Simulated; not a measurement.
## Run report: AlH2Cl2F, molecular dynamics (part 1 of 5)

AlH2Cl2F, computed with RKS PBE-D4/def2-SVP.

It belongs to a series of runs on one base structure; here: dynamics from the highest image of the converged band. Figures and captions count atoms from 1; the log counts them from 0 in places.

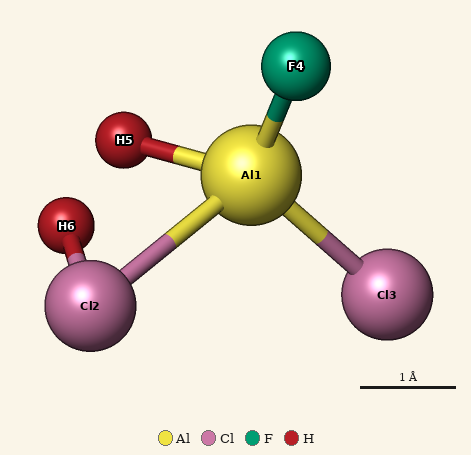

Figure 1. The starting structure (ball-and-stick view, seen at a tilt; atoms are numbered from 1 in the order of the input). Sticks mark near contacts. Bond lengths as drawn: Al–Cl 2.10 to 2.46 Å, Al–F 1.67 Å, Al–H 1.64 Å and Cl–H 1.41 Å.

**Input file**
```yaml
crystal:
  periodic: [false, false, false]
  atoms:
    - { symbol: Al, position_ang: [0.134265, -0.458239, -0.120527] }
    - { symbol: Cl, position_ang: [0.123393, 0.100718, 2.275377] }
    - { symbol: Cl, position_ang: [1.845101, 0.369442, -1.017127] }
    - { symbol: F, position_ang: [-1.389411, -0.047676, -0.680641] }
    - { symbol: H, position_ang: [0.264478, -1.949264, 0.552655] }
    - { symbol: H, position_ang: [0.214375, -1.202481, 1.755262] }
basis:
  gaussian: { orbitals: def2-SVP }
hamiltonian:
  xc: pbe
  dispersion: d4
md:
  timestep: 0.5
  n_steps: 200
  ensemble: nve
  temperature: 300.0
  initial_velocities: maxwell_boltzmann
  seed: 6855
```

Launched with:
```bash
dft run input.yaml --threads 1 --pin off --max-ram 2048MiB --backend cpu --events-out ev --progress --plain --runs-dir out
```

**What the program printed**
```
Engine: dft, aarch64-unknown-linux-gnu
Functional definition: PBE
  parameter kappa = 0.804
  parameter beta = 0.06672455060314922
  exchange = pbe_x(kappa = kappa, mu = beta*pi^2/3)
  correlation = pbe_c(beta = beta)
847 factors; their error is unknown
mean field evaluation 1: about -34364.0889 eV, gradient 3.9e1 eV
mean field evaluation 2: about -34349.3061 eV, gradient 1.0e2 eV
mean field evaluation 4: about -34366.6990 eV, gradient 4.2e0 eV
mean field evaluation 8: about -34366.7463 eV, gradient 5.0e-2 eV
mean field evaluation 16: about -34366.6949 eV, gradient 4.1e-5 eV
mean field -34366.69492336 eV, -1262.9527438508 hartree, gradient 4.1e-5 eV, S^2 0.000000; 0 other end points of the search recorded, 0 dependent functions left out
the calculation of the forces begins
reference -34366.69495951 eV, -1262.9527451795 hartree; 29, 29 occupied and 49, 49 virtual orbitals, 847 factors
md step     0: t =     0.00 fs  T =   300.0 K  F+E_penalty+E_count = -34366.83135647 eV  E_kin = 0.155112 eV  conserved = -34366.67624447 eV  (25 SCF iters)
these checks for a lower state are left out or cut short: starts, cluster_reference, orbital_swaps, neighbouring_geometries, increment
847 factors; their error is unknown
mean field -34366.69392131 eV, -1262.9527070262 hartree, gradient 1.9e-5 eV, S^2 0.000000; 0 other end points of the search recorded, 0 dependent functions left out
the calculation of the forces begins
reference -34366.69395744 eV, -1262.9527083541 hartree; 29, 29 occupied and 49, 49 virtual orbitals, 847 factors
md step     1: t =     0.50 fs  T =   297.9 K  F+E_penalty+E_count = -34366.83029442 eV  E_kin = 0.154051 eV  conserved = -34366.67624366 eV  (27 SCF iters)
[... from here on the SCF iterations and repeated set-up lines of each step are left out, up to the last step ...]
md step     2: t =     1.00 fs  T =   291.9 K  F+E_penalty+E_count = -34366.82713489 eV  E_kin = 0.150902 eV  conserved = -34366.67623329 eV  (27 SCF iters)
md step     3: t =     1.50 fs  T =   282.1 K  F+E_penalty+E_count = -34366.82205591 eV  E_kin = 0.145843 eV  conserved = -34366.67621336 eV  (27 SCF iters)
md step     4: t =     2.00 fs  T =   269.2 K  F+E_penalty+E_count = -34366.81538263 eV  E_kin = 0.139197 eV  conserved = -34366.67618548 eV  (27 SCF iters)
md step     5: t =     2.50 fs  T =   254.2 K  F+E_penalty+E_count = -34366.80756066 eV  E_kin = 0.131408 eV  conserved = -34366.67615278 eV  (27 SCF iters)
md step     6: t =     3.00 fs  T =   237.9 K  F+E_penalty+E_count = -34366.79910686 eV  E_kin = 0.122987 eV  conserved = -34366.67611961 eV  (27 SCF iters)
md step     7: t =     3.50 fs  T =   221.4 K  F+E_penalty+E_count = -34366.79054288 eV  E_kin = 0.114452 eV  conserved = -34366.67609059 eV  (27 SCF iters)
md step     8: t =     4.00 fs  T =   205.5 K  F+E_penalty+E_count = -34366.78232328 eV  E_kin = 0.106254 eV  conserved = -34366.67606976 eV  (27 SCF iters)
md step     9: t =     4.50 fs  T =   190.9 K  F+E_penalty+E_count = -34366.77477362 eV  E_kin = 0.098714 eV  conserved = -34366.67605951 eV  (28 SCF iters)
md step    10: t =     5.00 fs  T =   177.9 K  F+E_penalty+E_count = -34366.76805400 eV  E_kin = 0.091994 eV  conserved = -34366.67606003 eV  (28 SCF iters)
md step    11: t =     5.50 fs  T =   166.5 K  F+E_penalty+E_count = -34366.76215722 eV  E_kin = 0.086088 eV  conserved = -34366.67606914 eV  (28 SCF iters)
md step    12: t =     6.00 fs  T =   156.4 K  F+E_penalty+E_count = -34366.75694268 eV  E_kin = 0.080860 eV  conserved = -34366.67608317 eV  (28 SCF iters)
md step    13: t =     6.50 fs  T =   147.2 K  F+E_penalty+E_count = -34366.75219509 eV  E_kin = 0.076098 eV  conserved = -34366.67609725 eV  (28 SCF iters)
md step    14: t =     7.00 fs  T =   138.5 K  F+E_penalty+E_count = -34366.74769525 eV  E_kin = 0.071588 eV  conserved = -34366.67610753 eV  (28 SCF iters)
md step    15: t =     7.50 fs  T =   129.9 K  F+E_penalty+E_count = -34366.74328271 eV  E_kin = 0.067172 eV  conserved = -34366.67611120 eV  (28 SCF iters)
md step    16: t =     8.00 fs  T =   121.4 K  F+E_penalty+E_count = -34366.73890010 eV  E_kin = 0.062793 eV  conserved = -34366.67610711 eV  (28 SCF iters)
md step    17: t =     8.50 fs  T =   113.2 K  F+E_penalty+E_count = -34366.73461197 eV  E_kin = 0.058516 eV  conserved = -34366.67609573 eV  (28 SCF iters)
md step    18: t =     9.00 fs  T =   105.4 K  F+E_penalty+E_count = -34366.73059821 eV  E_kin = 0.054519 eV  conserved = -34366.67607886 eV  (25 SCF iters)
md step    19: t =     9.50 fs  T =    98.8 K  F+E_penalty+E_count = -34366.72712653 eV  E_kin = 0.051068 eV  conserved = -34366.67605896 eV  (28 SCF iters)
md step    20: t =    10.00 fs  T =    93.7 K  F+E_penalty+E_count = -34366.72451162 eV  E_kin = 0.048472 eV  conserved = -34366.67603926 eV  (28 SCF iters)
md step    21: t =    10.50 fs  T =    91.0 K  F+E_penalty+E_count = -34366.72306616 eV  E_kin = 0.047043 eV  conserved = -34366.67602277 eV  (28 SCF iters)
md step    22: t =    11.00 fs  T =    91.0 K  F+E_penalty+E_count = -34366.72305175 eV  E_kin = 0.047039 eV  conserved = -34366.67601231 eV  (28 SCF iters)
md step    23: t =    11.50 fs  T =    94.0 K  F+E_penalty+E_count = -34366.72463364 eV  E_kin = 0.048623 eV  conserved = -34366.67601018 eV  (28 SCF iters)
md step    24: t =    12.00 fs  T =   100.2 K  F+E_penalty+E_count = -34366.72784401 eV  E_kin = 0.051826 eV  conserved = -34366.67601800 eV  (28 SCF iters)
md step    25: t =    12.50 fs  T =   109.3 K  F+E_penalty+E_count = -34366.73255755 eV  E_kin = 0.056521 eV  conserved = -34366.67603633 eV  (28 SCF iters)
md step    26: t =    13.00 fs  T =   120.7 K  F+E_penalty+E_count = -34366.73848396 eV  E_kin = 0.062420 eV  conserved = -34366.67606444 eV  (28 SCF iters)
md step    27: t =    13.50 fs  T =   133.6 K  F+E_penalty+E_count = -34366.74518149 eV  E_kin = 0.069081 eV  conserved = -34366.67610019 eV  (28 SCF iters)
md step    28: t =    14.00 fs  T =   146.9 K  F+E_penalty+E_count = -34366.75209478 eV  E_kin = 0.075955 eV  conserved = -34366.67613949 eV  (28 SCF iters)
md step    29: t =    14.50 fs  T =   159.5 K  F+E_penalty+E_count = -34366.75862000 eV  E_kin = 0.082443 eV  conserved = -34366.67617670 eV  (28 SCF iters)
md step    30: t =    15.00 fs  T =   170.2 K  F+E_penalty+E_count = -34366.76419338 eV  E_kin = 0.087988 eV  conserved = -34366.67620522 eV  (28 SCF iters)
md step    31: t =    15.50 fs  T =   178.3 K  F+E_penalty+E_count = -34366.76839357 eV  E_kin = 0.092175 eV  conserved = -34366.67621883 eV  (28 SCF iters)
md step    32: t =    16.00 fs  T =   183.4 K  F+E_penalty+E_count = -34366.77103763 eV  E_kin = 0.094824 eV  conserved = -34366.67621335 eV  (28 SCF iters)
md step    33: t =    16.50 fs  T =   185.8 K  F+E_penalty+E_count = -34366.77224278 eV  E_kin = 0.096055 eV  conserved = -34366.67618825 eV  (28 SCF iters)
md step    34: t =    17.00 fs  T =   186.2 K  F+E_penalty+E_count = -34366.77242561 eV  E_kin = 0.096277 eV  conserved = -34366.67614859 eV  (28 SCF iters)
md step    35: t =    17.50 fs  T =   185.9 K  F+E_penalty+E_count = -34366.77221853 eV  E_kin = 0.096114 eV  conserved = -34366.67610492 eV  (28 SCF iters)
md step    36: t =    18.00 fs  T =   186.1 K  F+E_penalty+E_count = -34366.77230903 eV  E_kin = 0.096239 eV  conserved = -34366.67606980 eV  (25 SCF iters)
md step    37: t =    18.50 fs  T =   188.0 K  F+E_penalty+E_count = -34366.77324382 eV  E_kin = 0.097189 eV  conserved = -34366.67605438 eV  (28 SCF iters)
md step    38: t =    19.00 fs  T =   191.9 K  F+E_penalty+E_count = -34366.77525870 eV  E_kin = 0.099195 eV  conserved = -34366.67606397 eV  (28 SCF iters)
md step    39: t =    19.50 fs  T =   197.5 K  F+E_penalty+E_count = -34366.77819822 eV  E_kin = 0.102102 eV  conserved = -34366.67609591 eV  (28 SCF iters)
md step    40: t =    20.00 fs  T =   203.9 K  F+E_penalty+E_count = -34366.78155726 eV  E_kin = 0.105417 eV  conserved = -34366.67614048 eV  (28 SCF iters)
md step    41: t =    20.50 fs  T =   209.7 K  F+E_penalty+E_count = -34366.78462958 eV  E_kin = 0.108445 eV  conserved = -34366.67618475 eV  (28 SCF iters)
md step    42: t =    21.00 fs  T =   213.7 K  F+E_penalty+E_count = -34366.78670809 eV  E_kin = 0.110491 eV  conserved = -34366.67621688 eV  (28 SCF iters)
md step    43: t =    21.50 fs  T =   214.8 K  F+E_penalty+E_count = -34366.78726986 eV  E_kin = 0.111040 eV  conserved = -34366.67622944 eV  (28 SCF iters)
md step    44: t =    22.00 fs  T =   212.5 K  F+E_penalty+E_count = -34366.78609482 eV  E_kin = 0.109874 eV  conserved = -34366.67622048 eV  (28 SCF iters)
md step    45: t =    22.50 fs  T =   207.2 K  F+E_penalty+E_count = -34366.78329922 eV  E_kin = 0.107106 eV  conserved = -34366.67619331 eV  (28 SCF iters)
md step    46: t =    23.00 fs  T =   199.5 K  F+E_penalty+E_count = -34366.77929147 eV  E_kin = 0.103138 eV  conserved = -34366.67615388 eV  (28 SCF iters)
md step    47: t =    23.50 fs  T =   190.6 K  F+E_penalty+E_count = -34366.77467946 eV  E_kin = 0.098570 eV  conserved = -34366.67610951 eV  (28 SCF iters)
md step    48: t =    24.00 fs  T =   182.0 K  F+E_penalty+E_count = -34366.77015583 eV  E_kin = 0.094089 eV  conserved = -34366.67606724 eV  (28 SCF iters)
md step    49: t =    24.50 fs  T =   174.7 K  F+E_penalty+E_count = -34366.76638480 eV  E_kin = 0.090352 eV  conserved = -34366.67603291 eV  (28 SCF iters)
md step    50: t =    25.00 fs  T =   170.0 K  F+E_penalty+E_count = -34366.76390568 eV  E_kin = 0.087894 eV  conserved = -34366.67601138 eV  (28 SCF iters)
md step    51: t =    25.50 fs  T =   168.4 K  F+E_penalty+E_count = -34366.76305753 eV  E_kin = 0.087052 eV  conserved = -34366.67600550 eV  (28 SCF iters)
md step    52: t =    26.00 fs  T =   170.0 K  F+E_penalty+E_count = -34366.76393145 eV  E_kin = 0.087915 eV  conserved = -34366.67601656 eV  (28 SCF iters)
md step    53: t =    26.50 fs  T =   174.7 K  F+E_penalty+E_count = -34366.76635109 eV  E_kin = 0.090307 eV  conserved = -34366.67604389 eV  (28 SCF iters)
md step    54: t =    27.00 fs  T =   181.4 K  F+E_penalty+E_count = -34366.76988637 eV  E_kin = 0.093802 eV  conserved = -34366.67608444 eV  (25 SCF iters)
md step    55: t =    27.50 fs  T =   189.1 K  F+E_penalty+E_count = -34366.77390614 eV  E_kin = 0.097774 eV  conserved = -34366.67613236 eV  (28 SCF iters)
md step    56: t =    28.00 fs  T =   196.3 K  F+E_penalty+E_count = -34366.77767508 eV  E_kin = 0.101496 eV  conserved = -34366.67617893 eV  (27 SCF iters)
md step    57: t =    28.50 fs  T =   201.7 K  F+E_penalty+E_count = -34366.78049382 eV  E_kin = 0.104280 eV  conserved = -34366.67621352 eV  (27 SCF iters)
md step    58: t =    29.00 fs  T =   204.3 K  F+E_penalty+E_count = -34366.78186714 eV  E_kin = 0.105642 eV  conserved = -34366.67622503 eV  (27 SCF iters)
md step    59: t =    29.50 fs  T =   204.0 K  F+E_penalty+E_count = -34366.78166840 eV  E_kin = 0.105462 eV  conserved = -34366.67620634 eV  (27 SCF iters)
md step    60: t =    30.00 fs  T =   201.3 K  F+E_penalty+E_count = -34366.78024323 eV  E_kin = 0.104086 eV  conserved = -34366.67615769 eV  (27 SCF iters)
md step    61: t =    30.50 fs  T =   197.9 K  F+E_penalty+E_count = -34366.77839461 eV  E_kin = 0.102305 eV  conserved = -34366.67608961 eV  (27 SCF iters)
md step    62: t =    31.00 fs  T =   195.7 K  F+E_penalty+E_count = -34366.77721178 eV  E_kin = 0.101190 eV  conserved = -34366.67602170 eV  (27 SCF iters)
md step    63: t =    31.50 fs  T =   196.9 K  F+E_penalty+E_count = -34366.77776362 eV  E_kin = 0.101787 eV  conserved = -34366.67597687 eV  (28 SCF iters)
md step    64: t =    32.00 fs  T =   202.6 K  F+E_penalty+E_count = -34366.78074873 eV  E_kin = 0.104777 eV  conserved = -34366.67597204 eV  (28 SCF iters)
md step    65: t =    32.50 fs  T =   213.2 K  F+E_penalty+E_count = -34366.78623972 eV  E_kin = 0.110229 eV  conserved = -34366.67601052 eV  (28 SCF iters)
md step    66: t =    33.00 fs  T =   227.4 K  F+E_penalty+E_count = -34366.79363599 eV  E_kin = 0.117556 eV  conserved = -34366.67608017 eV  (28 SCF iters)
md step    67: t =    33.50 fs  T =   243.1 K  F+E_penalty+E_count = -34366.80185124 eV  E_kin = 0.125693 eV  conserved = -34366.67615865 eV  (28 SCF iters)
md step    68: t =    34.00 fs  T =   258.1 K  F+E_penalty+E_count = -34366.80965675 eV  E_kin = 0.133434 eV  conserved = -34366.67622275 eV  (28 SCF iters)
md step    69: t =    34.50 fs  T =   270.4 K  F+E_penalty+E_count = -34366.81604122 eV  E_kin = 0.139785 eV  conserved = -34366.67625643 eV  (28 SCF iters)
md step    70: t =    35.00 fs  T =   278.9 K  F+E_penalty+E_count = -34366.82046285 eV  E_kin = 0.144208 eV  conserved = -34366.67625479 eV  (28 SCF iters)
md step    71: t =    35.50 fs  T =   283.8 K  F+E_penalty+E_count = -34366.82293317 eV  E_kin = 0.146710 eV  conserved = -34366.67622287 eV  (28 SCF iters)
md step    72: t =    36.00 fs  T =   285.8 K  F+E_penalty+E_count = -34366.82394459 eV  E_kin = 0.147773 eV  conserved = -34366.67617184 eV  (28 SCF iters)
md step    73: t =    36.50 fs  T =   286.6 K  F+E_penalty+E_count = -34366.82429699 eV  E_kin = 0.148182 eV  conserved = -34366.67611543 eV  (25 SCF iters)
md step    74: t =    37.00 fs  T =   287.8 K  F+E_penalty+E_count = -34366.82488517 eV  E_kin = 0.148819 eV  conserved = -34366.67606589 eV  (27 SCF iters)
md step    75: t =    37.50 fs  T =   291.0 K  F+E_penalty+E_count = -34366.82649984 eV  E_kin = 0.150467 eV  conserved = -34366.67603284 eV  (27 SCF iters)
md step    76: t =    38.00 fs  T =   297.2 K  F+E_penalty+E_count = -34366.82967010 eV  E_kin = 0.153648 eV  conserved = -34366.67602247 eV  (27 SCF iters)
md step    77: t =    38.50 fs  T =   306.6 K  F+E_penalty+E_count = -34366.83456170 eV  E_kin = 0.158524 eV  conserved = -34366.67603723 eV  (27 SCF iters)
md step    78: t =    39.00 fs  T =   318.9 K  F+E_penalty+E_count = -34366.84093731 eV  E_kin = 0.164862 eV  conserved = -34366.67607557 eV  (27 SCF iters)
md step    79: t =    39.50 fs  T =   332.8 K  F+E_penalty+E_count = -34366.84818321 eV  E_kin = 0.172051 eV  conserved = -34366.67613173 eV  (27 SCF iters)
md step    80: t =    40.00 fs  T =   346.6 K  F+E_penalty+E_count = -34366.85540637 eV  E_kin = 0.179211 eV  conserved = -34366.67619546 eV  (27 SCF iters)
md step    81: t =    40.50 fs  T =   358.5 K  F+E_penalty+E_count = -34366.86160293 eV  E_kin = 0.185351 eV  conserved = -34366.67625217 eV  (27 SCF iters)
md step    82: t =    41.00 fs  T =   366.7 K  F+E_penalty+E_count = -34366.86588726 eV  E_kin = 0.189601 eV  conserved = -34366.67628589 eV  (27 SCF iters)
md step    83: t =    41.50 fs  T =   370.3 K  F+E_penalty+E_count = -34366.86774264 eV  E_kin = 0.191460 eV  conserved = -34366.67628301 eV  (27 SCF iters)
md step    84: t =    42.00 fs  T =   369.4 K  F+E_penalty+E_count = -34366.86722723 eV  E_kin = 0.190989 eV  conserved = -34366.67623829 eV  (27 SCF iters)
md step    85: t =    42.50 fs  T =   365.3 K  F+E_penalty+E_count = -34366.86504586 eV  E_kin = 0.188886 eV  conserved = -34366.67615998 eV  (27 SCF iters)
md step    86: t =    43.00 fs  T =   360.4 K  F+E_penalty+E_count = -34366.86241269 eV  E_kin = 0.186342 eV  conserved = -34366.67607089 eV  (26 SCF iters)
md step    87: t =    43.50 fs  T =   357.2 K  F+E_penalty+E_count = -34366.86069693 eV  E_kin = 0.184695 eV  conserved = -34366.67600194 eV  (27 SCF iters)
md step    88: t =    44.00 fs  T =   357.8 K  F+E_penalty+E_count = -34366.86095126 eV  E_kin = 0.184971 eV  conserved = -34366.67597985 eV  (27 SCF iters)
md step    89: t =    44.50 fs  T =   362.6 K  F+E_penalty+E_count = -34366.86351011 eV  E_kin = 0.187496 eV  conserved = -34366.67601423 eV  (27 SCF iters)
md step    90: t =    45.00 fs  T =   370.9 K  F+E_penalty+E_count = -34366.86784527 eV  E_kin = 0.191752 eV  conserved = -34366.67609288 eV  (27 SCF iters)
md step    91: t =    45.50 fs  T =   380.2 K  F+E_penalty+E_count = -34366.87275256 eV  E_kin = 0.196565 eV  conserved = -34366.67618731 eV  (27 SCF iters)
md step    92: t =    46.00 fs  T =   387.8 K  F+E_penalty+E_count = -34366.87678491 eV  E_kin = 0.200519 eV  conserved = -34366.67626587 eV  (25 SCF iters)
md step    93: t =    46.50 fs  T =   391.5 K  F+E_penalty+E_count = -34366.87873797 eV  E_kin = 0.202432 eV  conserved = -34366.67630567 eV  (27 SCF iters)
md step    94: t =    47.00 fs  T =   390.1 K  F+E_penalty+E_count = -34366.87800236 eV  E_kin = 0.201703 eV  conserved = -34366.67629953 eV  (27 SCF iters)
md step    95: t =    47.50 fs  T =   383.8 K  F+E_penalty+E_count = -34366.87468437 eV  E_kin = 0.198430 eV  conserved = -34366.67625416 eV  (27 SCF iters)
md step    96: t =    48.00 fs  T =   373.9 K  F+E_penalty+E_count = -34366.86950861 eV  E_kin = 0.193324 eV  conserved = -34366.67618501 eV  (27 SCF iters)
md step    97: t =    48.50 fs  T =   362.6 K  F+E_penalty+E_count = -34366.86358022 eV  E_kin = 0.187470 eV  conserved = -34366.67611020 eV  (27 SCF iters)
md step    98: t =    49.00 fs  T =   352.1 K  F+E_penalty+E_count = -34366.85809853 eV  E_kin = 0.182053 eV  conserved = -34366.67604601 eV  (27 SCF iters)
md step    99: t =    49.50 fs  T =   344.4 K  F+E_penalty+E_count = -34366.85409381 eV  E_kin = 0.178089 eV  conserved = -34366.67600496 eV  (27 SCF iters)
md step   100: t =    50.00 fs  T =   340.8 K  F+E_penalty+E_count = -34366.85222664 eV  E_kin = 0.176233 eV  conserved = -34366.67599409 eV  (27 SCF iters)
md step   101: t =    50.50 fs  T =   341.7 K  F+E_penalty+E_count = -34366.85267102 eV  E_kin = 0.176656 eV  conserved = -34366.67601514 eV  (27 SCF iters)
md step   102: t =    51.00 fs  T =   346.2 K  F+E_penalty+E_count = -34366.85508583 eV  E_kin = 0.179022 eV  conserved = -34366.67606424 eV  (27 SCF iters)
md step   103: t =    51.50 fs  T =   353.1 K  F+E_penalty+E_count = -34366.85867943 eV  E_kin = 0.182547 eV  conserved = -34366.67613218 eV  (27 SCF iters)
md step   104: t =    52.00 fs  T =   360.1 K  F+E_penalty+E_count = -34366.86236549 eV  E_kin = 0.186162 eV  conserved = -34366.67620371 eV  (27 SCF iters)
md step   105: t =    52.50 fs  T =   365.0 K  F+E_penalty+E_count = -34366.86500487 eV  E_kin = 0.188744 eV  conserved = -34366.67626048 eV  (27 SCF iters)
md step   106: t =    53.00 fs  T =   366.3 K  F+E_penalty+E_count = -34366.86569898 eV  E_kin = 0.189415 eV  conserved = -34366.67628418 eV  (27 SCF iters)
md step   107: t =    53.50 fs  T =   363.2 K  F+E_penalty+E_count = -34366.86407374 eV  E_kin = 0.187811 eV  conserved = -34366.67626307 eV  (27 SCF iters)
md step   108: t =    54.00 fs  T =   356.4 K  F+E_penalty+E_count = -34366.86045755 eV  E_kin = 0.184260 eV  conserved = -34366.67619800 eV  (27 SCF iters)
md step   109: t =    54.50 fs  T =   347.7 K  F+E_penalty+E_count = -34366.85585607 eV  E_kin = 0.179749 eV  conserved = -34366.67610679 eV  (27 SCF iters)
md step   110: t =    55.00 fs  T =   339.7 K  F+E_penalty+E_count = -34366.85167163 eV  E_kin = 0.175651 eV  conserved = -34366.67602045 eV  (27 SCF iters)
md step   111: t =    55.50 fs  T =   335.1 K  F+E_penalty+E_count = -34366.84922634 eV  E_kin = 0.173255 eV  conserved = -34366.67597179 eV  (25 SCF iters)
md step   112: t =    56.00 fs  T =   335.1 K  F+E_penalty+E_count = -34366.84926371 eV  E_kin = 0.173283 eV  conserved = -34366.67598031 eV  (27 SCF iters)
md step   113: t =    56.50 fs  T =   339.6 K  F+E_penalty+E_count = -34366.85165311 eV  E_kin = 0.175611 eV  conserved = -34366.67604246 eV  (27 SCF iters)
```

The PBE-D4/def2-SVP dynamics run behind this (6 atoms in its input) took 5.8 min (wall time) on one thread of Arm Neoverse V2, with a peak memory of 0.16 GiB. The host was shared, so the time is rough. The program was a development build.
